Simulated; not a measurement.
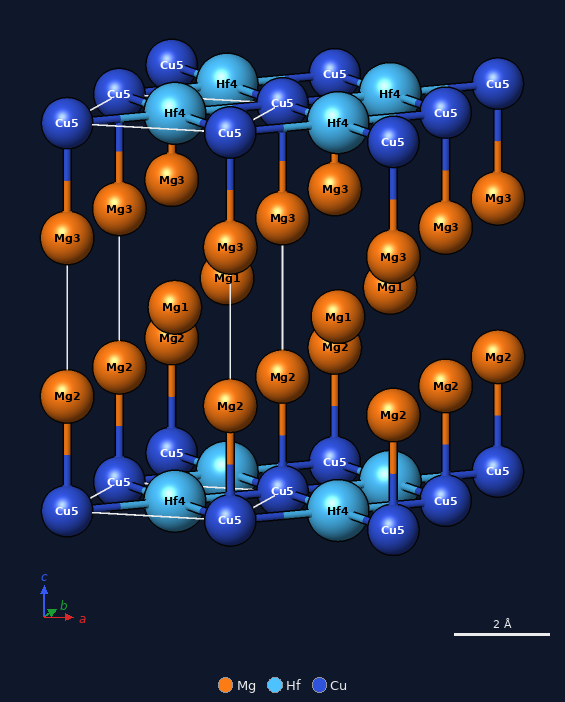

**Figure 1.** The structure (ball-and-stick view of the cell of the calculation, repeated 2 × 2 × 1, seen slightly off an axis; atoms are numbered from 1 in the order of the input). An atom can appear more than once, as a periodic image.

**Run report: HfMg₃Cu, band-structure calculation**

HfMg₃Cu (P4/mmm, 5 atoms in the cell), computed with DFT PBE, scalar-relativistic, plane waves, PAW, no spin polarisation.

The structure was made by a generator, so it may or may not be a known phase. Figures and captions count atoms from 1; the log counts them from 0 in places.

### Input file
```yaml
crystal:
  lattice:
    - [3.6439049855, 0.0, 0.0]
    - [0.0, 3.6439049855, 0.0]
    - [0.0, 0.0, 8.3869098681]
  atoms:
    - { symbol: Mg, position: [0.5, 0.5, 0.5] }
    - { symbol: Mg, position: [0.0, 0.0, 0.2957142953] }
    - { symbol: Mg, position: [0.0, 0.0, 0.7042857047] }
    - { symbol: Hf, position: [0.5, 0.5, 0.0] }
    - { symbol: Cu, position: [0.0, 0.0, 0.0] }
basis:
  ecutwfc: 420
kpoints:
  mp_grid: { grid: [10, 10, 6] }
  band_path:
    path:
      - [[0.0, 0.0, 0.0], [0.0, 0.5, 0.0], [0.5, 0.5, 0.0], [0.0, 0.0, 0.0], [0.0, 0.0, 0.5], [0.0, 0.5, 0.5], [0.5, 0.5, 0.5], [0.0, 0.0, 0.5]]
      - [[0.0, 0.5, 0.0], [0.0, 0.5, 0.5]]
      - [[0.5, 0.5, 0.0], [0.5, 0.5, 0.5]]
    npoints: 14
hamiltonian:
  xc: pbe
scf:
  occupations: { method: gaussian, width: 0.1 }
  n_extra_bands: 12
output:
  forces: true
  stress: true
  eigenvalues: true
  populations: true
  dos: { projected: true, de: 0.02, nscf_kmesh: { grid: [12, 12, 8] } }
  bader: true
```

Command:
```bash
dft run input.yaml --threads 1 --pin off --max-ram 2560MiB --backend cpu --events-out ev --progress --plain --runs-dir out
```

### The program's output
```
scf.n_extra_bands = 12 over 38 filled bands (N_el = 75.0): the run solves 50 bands
Engine: dft, x86_64-unknown-linux-gnu
Pseudopotentials: kind: paw
Pseudopotential: Mg, paw, valence charge 10, recommended cutoff 420 eV (normal), Mg.paw
Pseudopotential: Hf, paw, valence charge 26, recommended cutoff 420 eV (normal), Hf.paw
Pseudopotential: Cu, paw, valence charge 19, recommended cutoff 420 eV (normal), Cu.paw
Functional definition: PBE
  parameter kappa = 0.804
  parameter beta = 0.06672455060314922
  exchange = pbe_x(kappa = kappa, mu = beta*pi^2/3)
  correlation = pbe_c(beta = beta)
Crystal: 5 atoms, lattice volume = 111.362 Å³
Basis set: ecut = 420 eV, 2173 PW (Γ), exchange–correlation on 50×50×120 points (8 copies of the dense FFT grid, shifted against one another)
Bands: 50, of which v1, the nominal top of the filled ones, is band 38 counted from 1 (37 counted from 0)
Symmetry: 16 space group operations
Space group: P4/mmm (ITA 123), of the structure as read, at distance tolerance 4.8e-5 Å
k-points: 84 of 600
Non-local potential: Mg, projectors of the file, l = 0: 3, l = 1: 2, l = 2: 1
Non-local potential: Hf, projectors of the file, l = 0: 3, l = 1: 2, l = 2: 2, l = 3: 3
Non-local potential: Cu, projectors of the file, l = 0: 3, l = 1: 2, l = 2: 3, l = 3: 1
PAW form: soft (Blöchl's): semilocal exchange-correlation on the pseudo side does not see the compensation charge
PAW one-centre angular grid: Mg, 110 points (default); XC on 64 Gauss nodes
PAW one-centre angular grid: Hf, 590 points (default); XC on 64 Gauss nodes
PAW one-centre angular grid: Cu, 590 points (default); XC on 64 Gauss nodes
Initial density: superposition of atomic densities (neutral atoms: chi_scale 0, normalization atom), corrected by the library's trained network
Initial wavefunctions: pseudopotential atomic-orbital guess
Functional: x = pbe(κ = 0.804, μ = 0.2195149727645171), c = pbe(β = 0.06672455060314922)
SCF iter   1: F=—  HF=-28116.776816 eV  |F-HF|=—  |Δ(HF+E_count)|=         —  Δρ=5.19e-3  dr2=2.03e-2  ethr=1.77e-3  ⟨swp⟩=6.6  Hψ=15856  notcnv=0  defer=85
preconditioner: auto → Kerker (q_TF=auto, 2.554 Å⁻¹)  [metal: Δε(μ)=0.008 eV  Ē_g=11.007 eV  σ=0.100 eV  W_gap=0.05  n_scr=38 (ndim 8)  ℏωp=20.8 eV  f_vac=0.000  D(μ)=5.75/eV (n_scr^D=56)]
SCF iter   2: F=—  HF=-28116.772566 eV  |F-HF|=—  |Δ(HF+E_count)|=   4.25e-3  Δρ=2.03e-3  dr2=4.40e-3  ethr=2.71e-5  ⟨swp⟩=2.0  Hψ=6274  notcnv=0  defer=114
SCF iter   3: F=—  HF=-28116.771963 eV  |F-HF|=—  |Δ(HF+E_count)|=   6.03e-4  Δρ=1.37e-3  dr2=2.15e-3  ethr=5.86e-6  ⟨swp⟩=2.0  Hψ=4439  notcnv=0  defer=114
SCF iter   4: F=—  HF=-28116.771659 eV  |F-HF|=—  |Δ(HF+E_count)|=   3.04e-4  Δρ=2.84e-4  dr2=2.94e-4  ethr=2.87e-6  ⟨swp⟩=2.0  Hψ=4388  notcnv=0  defer=114
SCF iter   5: F=—  HF=-28116.771604 eV  |F-HF|=—  |Δ(HF+E_count)|=   5.50e-5  Δρ=1.36e-4  dr2=3.39e-5  ethr=3.92e-7  ⟨swp⟩=2.0  Hψ=5529  notcnv=0  defer=114
SCF iter   6: F=—  HF=-28116.771574 eV  |F-HF|=—  |Δ(HF+E_count)|=   3.02e-5  Δρ=4.70e-5  dr2=3.93e-6  ethr=4.52e-8  ⟨swp⟩=2.0  Hψ=6049  notcnv=0  defer=114
SCF iter   7: F=—  HF=-28116.771569 eV  |F-HF|=—  |Δ(HF+E_count)|=   4.70e-6  Δρ=2.95e-5  dr2=1.14e-6  ethr=5.24e-9  ⟨swp⟩=2.6  Hψ=6576  notcnv=0  defer=114
SCF iter   8: F=-28116.771569 eV  HF=-28116.771569 eV  |F-HF|=9.21e-8  |Δ(HF+E_count)|=   2.30e-8  Δρ=6.73e-6  dr2=8.80e-8  ethr=1.33e-10  ⟨swp⟩=9.5  Hψ=22930  notcnv=0
SCF 1 converged in 8 iterations: F = -28116.771569 eV  dr2 = 8.80e-8
  greatest PAW one-centre occupation: 1.000 electrons in one spin orbital (limit 2), on the Cu atom at site 4 (counted from 0), in its partial waves of l = 0
```

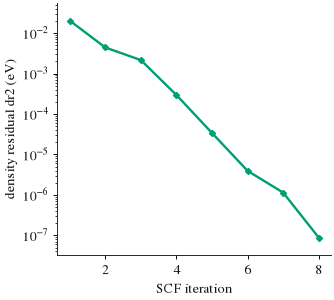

**Figure 2.** Convergence of the self-consistent field: density residual dr2 against the SCF iteration. The residual falls at every step.

```
NSCF: frozen V_eff on 129 k-points
NSCF: frozen V_eff on 140 k-points
SCF converged after 8 iterations
Free energy (F): -28116.771569 eV
Harris-Foulkes:  -28116.771569 eV  (|F-HF|=9.21e-8)
Internal energy: -28116.742405 eV  (E = F + TS)
E sigma→0 (E₀):  -28116.756987 eV
Entropy (-TS):   -0.029164 eV (-5.833 meV/atom)
Fermi energy:    9.027097 eV
--- Per-component energies (eV) ---
  E_band       = -1757.794386
  E_kinetic    = 945.316390
  E_local      = -20211.360379  (includes V_loc(G=0)·N_el)
  E_nonlocal   = -575.958508
  E_hartree    = 8837.420451
  E_xc         = -473.988277
  E_vxc        = -490.515404  (∫ρ·V_xc dr)
  E_paw        = -9460.529012  (= ΣΔE_a)
  E_vpaw       = 899.903710  (= ΣTr[D̂ρ^β])
  E_aug_tail   = 0.000278  (compensation charges beyond the density's cutoff)
  E_ewald      = -7177.643348
  E_smearing   = -0.029164  (= −TS)
  E_closure    = -0.000000  (closes the sum)
  Σ components = -28116.771569   (vs F -28116.771569, Δ=0.00e0)
--- Forces (eV/Å), atoms counted from 1 ---
  atom   1  Mg     0.00000000    -0.00000000    -0.00000000
  atom   2  Mg    -0.00000000     0.00000000    -0.00013397
  atom   3  Mg     0.00000000     0.00000000     0.00013397
  atom   4  Hf    -0.00000000    -0.00000000    -0.00000000
  atom   5  Cu     0.00000000    -0.00000000     0.00000000
  max |Σ_I F_I| component: 2.89e-28 eV/Å
--- Stress (GPa, compression-positive) ---
        0.002140      -0.000000       0.000000
       -0.000000       0.002140       0.000000
        0.000000       0.000000      -0.004368
  P = ⅓ Tr σ = -0.0000 GPa (-0.000 kbar)
--- Band table (eV; the first three rows and the last of 84) ---
  k-point 0: bands = ["-104.6501", "-66.9067", "-66.7823", "-66.7822", "-62.0489", "-62.0489", "-61.9131", "-53.7112", "-33.6625", "-33.6586", "-33.6586", "-33.5405", "-33.5405", "-33.5400", "-33.5400", "-33.5246", "-33.5201", "-22.4293", "-22.2413", "-22.2413", "-3.7036", "-3.6935", "-3.6935", "-3.6824", "-3.6740", "-3.6342", "-3.6342", "1.7933", "3.5516", "4.2258", "4.5045", "4.9759", "5.0772", "5.2292", "5.2292", "9.0460", "9.7607", "10.2435", "11.1499", "11.1499", "12.7997", "13.0086", "13.0086", "13.8489", "14.1517", "14.6338", "14.6338", "15.6159", "15.8067", "16.4650"]
  k-point 1: bands = ["-104.6501", "-66.9067", "-66.7823", "-66.7822", "-62.0489", "-62.0489", "-61.9131", "-53.7112", "-33.6625", "-33.6586", "-33.6586", "-33.5405", "-33.5405", "-33.5400", "-33.5400", "-33.5245", "-33.5202", "-22.4293", "-22.2413", "-22.2413", "-3.7036", "-3.6935", "-3.6935", "-3.6824", "-3.6740", "-3.6342", "-3.6342", "1.8295", "3.4037", "4.2258", "4.5045", "4.7879", "5.2291", "5.2291", "5.5254", "8.6518", "9.7617", "10.4770", "11.1415", "11.1415", "12.7997", "13.0891", "13.0891", "13.7904", "14.1294", "14.4512", "14.4512", "15.7916", "15.8429", "16.6513"]
  k-point 2: bands = ["-104.6501", "-66.9067", "-66.7823", "-66.7821", "-62.0489", "-62.0489", "-61.9131", "-53.7112", "-33.6625", "-33.6586", "-33.6586", "-33.5405", "-33.5405", "-33.5400", "-33.5400", "-33.5244", "-33.5204", "-22.4293", "-22.2413", "-22.2413", "-3.7036", "-3.6935", "-3.6935", "-3.6824", "-3.6740", "-3.6342", "-3.6342", "1.9153", "3.1386", "4.2258", "4.5045", "4.7140", "5.2291", "5.2291", "6.2123", "7.8982", "9.7639", "10.7757", "11.1254", "11.1254", "12.7998", "13.3161", "13.3161", "13.6902", "14.0321", "14.0658", "14.0658", "16.1977", "16.1993", "17.0023"]
  k-point 83: bands = ["-104.6501", "-66.9065", "-66.7821", "-66.7819", "-62.0494", "-62.0494", "-61.9130", "-53.7056", "-33.6623", "-33.6623", "-33.6615", "-33.5435", "-33.5435", "-33.5425", "-33.5425", "-33.5237", "-33.5204", "-22.4109", "-22.3354", "-22.3354", "-3.6999", "-3.6999", "-3.6961", "-3.6799", "-3.6723", "-3.6335", "-3.6335", "4.6116", "4.8169", "4.8265", "4.8265", "5.2023", "5.4241", "8.1736", "8.1736", "8.4384", "8.6716", "8.6716", "9.0331", "9.1548", "10.0729", "10.0729", "11.1064", "12.3120", "12.3120", "12.9037", "13.0002", "13.4644", "14.5948", "14.7777"]
--- Löwdin populations: 5 sites ---
  site symbol       q [e]
     0     Mg      9.4059
     1     Mg      9.2162
     2     Mg      9.2162
     3     Hf     26.5289
     4     Cu     18.8258
  spilling = 0.024094 (of n_electrons = 75.000000)
--- Bader charges: 5 sites ---
  site symbol  charge [e]  shift [e]
     0     Mg     -0.4506     0.0000
     1     Mg      0.7526     0.0001
     2     Mg      0.7526     0.0001
     3     Hf      1.0805     0.0007
     4     Cu     -2.1351     0.0010
  estimated error of the sums over rays = 5.5e-4 e
```

### File bader_charges.tsv
```
# site	symbol	x_ang	y_ang	z_ang	partial_charge_e	electrons	volume_ang3	relative_density_drop	shared_charge_e	partial_wave_shift_e
# quadrature_error_electrons = 5.5e-4
0	Mg	1.8220	1.8220	4.1935	-0.45060	12.45060	29.05	-	-0.45060	0.00000
1	Mg	0.0000	0.0000	2.4801	0.75261	11.24739	15.84	-	0.75261	0.00014
2	Mg	0.0000	0.0000	5.9068	0.75260	11.24740	15.84	-	0.75260	0.00014
3	Hf	1.8220	1.8220	0.0000	1.08046	70.91954	21.65	-	1.08046	0.00069
4	Cu	0.0000	0.0000	0.0000	-2.13508	31.13508	28.99	-	-2.13508	0.00098
```

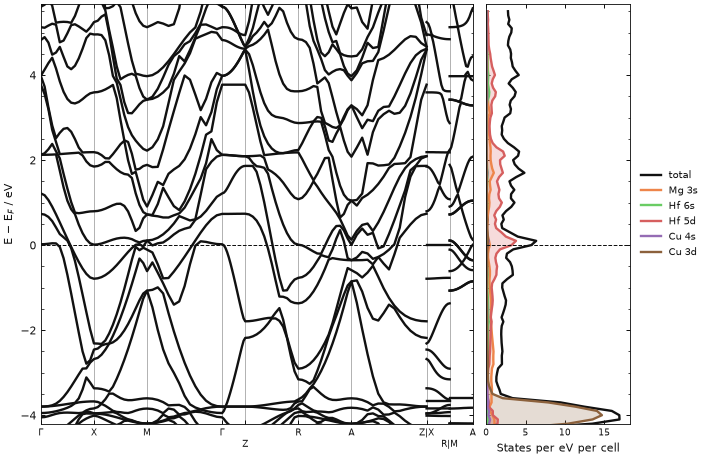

**Figure 3.** Band structure along Γ–X–M–Γ–Z–R–A–Z|X–R|M–A and density of states (projected on Löwdin-orthogonalised atomic shells), with energies from the Fermi level. Bands cross the Fermi level: a metal at this level of theory.

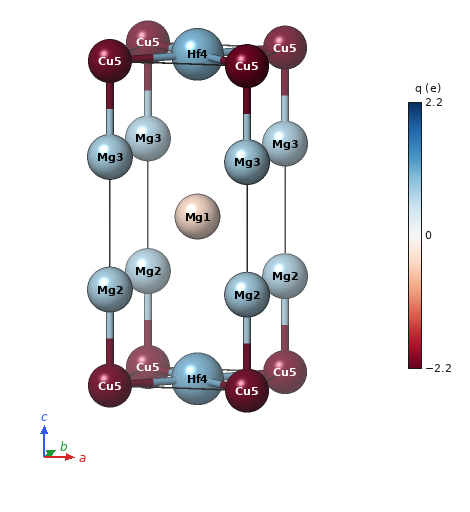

**Figure 4.** Bader charges, as the colour of each atom (ball-and-stick view of the cell of the calculation, seen slightly off an axis; atoms are numbered from 1 in the order of the input). By element: Mg −0.45 to +0.75, Hf +1.08 and Cu −2.14 e.

### Key numbers

| quantity | value |
| --- | --- |
| outcome | converged |
| space group (tolerance 0.01 Å) | P4/mmm (123) |
| electrons treated | 75 |
| free energy | −28116.7716 eV |
| Fermi energy | 9.027 eV |
| gap on the k-point mesh | none (metallic) |
| pressure | 0.00 GPa |
| largest force (length of the vector) | under 0.001 eV/Å |
| hardware | 1 thread of Intel Xeon @ 2.70GHz, 189 GiB of memory available, shared host |
| wall time | 93 s |
| peak memory | 0.78 GiB |

Spin–orbit coupling is left out, which matters for Hf.
